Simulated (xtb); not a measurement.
# C2H6OSi (SMILES CO[Si]C) at GFN2-xTB

Aim: the vertical ionisation energy of C2H6OSi at GFN2-xTB, from 2 runs. 

Program for the calculation: xtb 6.7.1.

14 further runs of the same task are left out: 14 set aside as unsound or not needed.

## (1) The system as given

C2H6OSi: 10 atoms, total charge 0, spin state singlet. As SMILES, `CO[Si]C`. The coordinates come from a PBE0-D4/def2-TZVP relaxation. This is one conformer, not always the lowest.

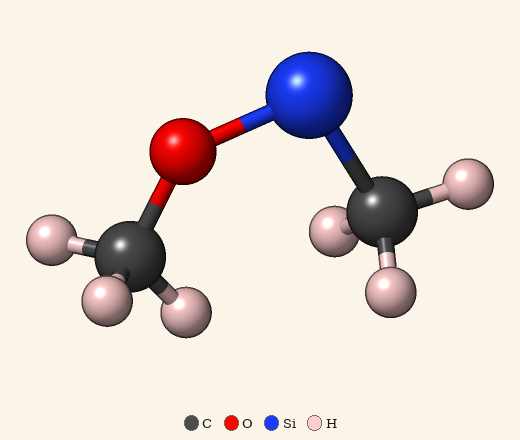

Viewed from a chosen angle; carbon dark grey, oxygen red, silicon blue, hydrogen pink.

## (2) Energy and forces at GFN2-xTB

Input file xtb.inp:

```
$chrg 0
$spin 0
$end
```

Input file mol.coord:

```
$coord
     -0.857557715355      2.386157177565     -1.478710692520  c
      1.687336456678      2.015770857138     -0.800299013779  o
      3.203274753853     -0.235081929903      0.718851817808  si
      0.582791536835     -2.579476160114      1.518016995912  c
     -0.996263612903      2.541303692397     -3.533409907825  h
     -2.073407503939      0.842250933746     -0.841495043296  h
     -1.529922270497      4.152862131478     -0.647042225072  h
     -0.348465497381     -3.309288389445     -0.183681379314  h
     -0.883635935875     -1.724186116109      2.707032673526  h
      1.372508084316     -4.187255146946      2.546216980321  h
$end
```

Started as:

```console
$ xtb mol.coord --input xtb.inp --grad --gfn 2 --parallel 1 > run.log 2> xtb.err
```

Log:

```text
* xtb version 6.7.1
[...]
          :  # basis functions                  28          :
[...]
          :  # electrons                        24          :
[...]
          :  Hamiltonian                  GFN2-xTB          :
[...]
          :  net charge                          0          :
          :  unpaired electrons                  0          :
[...]
   *** convergence criteria satisfied after 13 iterations ***
[...]
         ::                     SUMMARY                     ::
         :::::::::::::::::::::::::::::::::::::::::::::::::::::
         :: total energy             -13.116470630800 Eh    ::
         :: gradient norm              0.017439196818 Eh/a0 ::
         :: HOMO-LUMO gap              2.869220473436 eV    ::
         ::.................................................::
         :: SCC energy               -13.244681797300 Eh    ::
         :: -> isotropic ES            0.025638198087 Eh    ::
         :: -> anisotropic ES         -0.001516639940 Eh    ::
         :: -> anisotropic XC         -0.000092224427 Eh    ::
         :: -> dispersion             -0.005179696939 Eh    ::
         :: repulsion energy           0.128211166499 Eh    ::
         :: add. restraining           0.000000000000 Eh    ::
         :: total charge              -0.000000000000 e     ::
         :::::::::::::::::::::::::::::::::::::::::::::::::::::
[...]
        12        2.0000           -0.3275056              -8.9119 (HOMO)
        13                         -0.2220637              -6.0427 (LUMO)
[...]
     #   Z          covCN         q      C6AA      α(0)
     1   6          3.649     0.047    20.095     6.440
     2   8          1.619    -0.385    20.575     6.122
     3  14          1.669     0.406   184.797    28.904
     4   6          3.645    -0.192    24.663     7.138
     5   1          0.924     0.031     2.577     2.510
     6   1          0.924     0.028     2.609     2.526
     7   1          0.924     0.031     2.576     2.510
     8   1          0.924     0.015     2.809     2.621
     9   1          0.924     0.015     2.811     2.622
    10   1          0.924     0.003     3.002     2.709
[...]
     #   Z sym  total        # sym  WBO       # sym  WBO       # sym  WBO
 ---------------------------------------------------------------------------
     1   6      3.961 --     2      0.983     6      0.982     7      0.979
                             5      0.979
     2   8      2.245 --     3      1.201     1      0.983
     3  14      2.264 --     2      1.201     4      0.970
     4   6      3.964 --    10      0.996     8      0.979     9      0.979
                             3      0.970
     5   1      0.999 --     1      0.979
     6   1      0.999 --     1      0.982
     7   1      0.999 --     1      0.979
     8   1      1.000 --     4      0.979
     9   1      1.000 --     4      0.979
    10   1      1.000 --     4      0.996
 ---------------------------------------------------------------------------
[...]
molecular dipole:
                 x           y           z       tot (Debye)
 q only:        0.349      -0.124       0.133
   full:       -0.685      -0.324       0.050       1.930
molecular quadrupole (traceless):
[...]
          | TOTAL ENERGY              -13.116470630800 Eh   |
          | GRADIENT NORM               0.017439196818 Eh/α |
          | HOMO-LUMO GAP               2.869220473436 eV   |
           -------------------------------------------------
[...]
```

Standard error:

```text
normal termination of xtb
```

It took 0.034 s on 1 thread of Arm Neoverse N1, shared host.

## (3) The doublet cation at the same level

Input file start.xyz:

```xyz
10

C     -0.453800     1.262700    -0.782500
O      0.892900     1.066700    -0.423500
Si     1.695100    -0.124400     0.380400
C      0.308400    -1.365000     0.803300
H     -0.527200     1.344800    -1.869800
H     -1.097200     0.445700    -0.445300
H     -0.809600     2.197600    -0.342400
H     -0.184400    -1.751200    -0.097200
H     -0.467600    -0.912400     1.432500
H      0.726300    -2.215800     1.347400
```

Started as:

```console
$ xtb start.xyz --chrg 1 --uhf 1 --grad -P 1 | tee out.txt
```

Log:

```text
* xtb version 6.7.1
[...]
          :  # basis functions                  28          :
[...]
          :  # electrons                        23          :
[...]
          :  Hamiltonian                  GFN2-xTB          :
[...]
          :  net charge                          1          :
          :  unpaired electrons                  1          :
[...]
   *** convergence criteria satisfied after 13 iterations ***
[...]
         ::                     SUMMARY                     ::
         :::::::::::::::::::::::::::::::::::::::::::::::::::::
         :: total energy             -12.661140268551 Eh    ::
         :: gradient norm              0.082970340052 Eh/a0 ::
         :: HOMO-LUMO gap              2.669136573430 eV    ::
         ::.................................................::
         :: SCC energy               -12.789351435054 Eh    ::
         :: -> isotropic ES            0.114031952063 Eh    ::
         :: -> anisotropic ES         -0.006491243806 Eh    ::
         :: -> anisotropic XC          0.003310282116 Eh    ::
         :: -> dispersion             -0.004195625197 Eh    ::
         :: repulsion energy           0.128211166503 Eh    ::
         :: add. restraining           0.000000000000 Eh    ::
         :: total charge               1.000000000027 e     ::
         :::::::::::::::::::::::::::::::::::::::::::::::::::::
[...]
        12        1.0000           -0.5830046             -15.8644 (HOMO)
        13                         -0.4849156             -13.1952 (LUMO)
[...]
     #   Z          covCN         q      C6AA      α(0)
     1   6          3.649    -0.007    21.026     6.587
     2   8          1.619    -0.221    17.701     5.679
     3  14          1.669     0.666   173.168    27.980
     4   6          3.645    -0.175    24.316     7.087
     5   1          0.924     0.116     1.648     2.008
     6   1          0.924     0.078     1.996     2.209
     7   1          0.924     0.116     1.646     2.007
     8   1          0.924     0.144     1.430     1.870
     9   1          0.924     0.144     1.430     1.870
    10   1          0.924     0.138     1.474     1.898
[...]
     #   Z sym  total        # sym  WBO       # sym  WBO       # sym  WBO
 ---------------------------------------------------------------------------
     1   6      3.876 --     6      0.972     7      0.960     5      0.959
                             2      0.921
     2   8      2.508 --     3      1.498     1      0.921
     3  14      2.667 --     2      1.498     4      0.973
     4   6      3.886 --     3      0.973    10      0.959     8      0.937
                             9      0.937
     5   1      0.987 --     1      0.959
     6   1      0.994 --     1      0.972
     7   1      0.987 --     1      0.960
     8   1      0.979 --     4      0.937
     9   1      0.979 --     4      0.937
    10   1      0.981 --     4      0.959
 ---------------------------------------------------------------------------
[...]
molecular dipole:
                 x           y           z       tot (Debye)
 q only:        1.221      -0.630       0.566
   full:        1.439      -0.729       0.661       4.431
molecular quadrupole (traceless):
[...]
          | TOTAL ENERGY              -12.661140268551 Eh   |
          | GRADIENT NORM               0.082970340052 Eh/α |
          | HOMO-LUMO GAP               2.669136573430 eV   |
           -------------------------------------------------
[...]
```

Standard error:

```text
normal termination of xtb
```

It took 0.034 s on 1 thread of Arm Neoverse N1, shared host.

## (4) Outcome

At GFN2-xTB:

| quantity | value |
| --- | --- |
| singlet C2H6OSi: total energy | -13.11647 Eh |
| singlet C2H6OSi: dipole moment | 1.93 D |
| singlet C2H6OSi: HOMO energy | -8.91 eV |
| singlet C2H6OSi: LUMO energy | -6.04 eV |
| singlet C2H6OSi: HOMO–LUMO gap | 2.87 eV |
| singlet C2H6OSi: dispersion energy | -13.60 kJ/mol |
| singlet C2H6OSi: largest force on an atom | 0.660 eV/Å |
| singlet C2H6OSi: mean polarisability (D4 model) | 64.1 bohr³ |
| doublet cation: total energy | -12.66114 Eh |
| doublet cation: HOMO energy (partly filled) | -15.86 eV |
| doublet cation: LUMO energy | -13.20 eV |
| doublet cation: dispersion energy | -11.02 kJ/mol |
| doublet cation: largest force on an atom | 3.113 eV/Å |
| doublet cation: mean polarisability (D4 model) | 59.2 bohr³ |
| vertical ionisation energy (to the doublet cation) | 12.390 eV |

What this shows: The vertical ionisation energy comes to 12.39 eV (1195 kJ/mol). The largest force (singlet C2H6OSi) is 0.66 eV/Å: the shape isn't a stationary point for this species at this level. No empirical shift is applied, and without it xTB methods put this difference several eV too high.
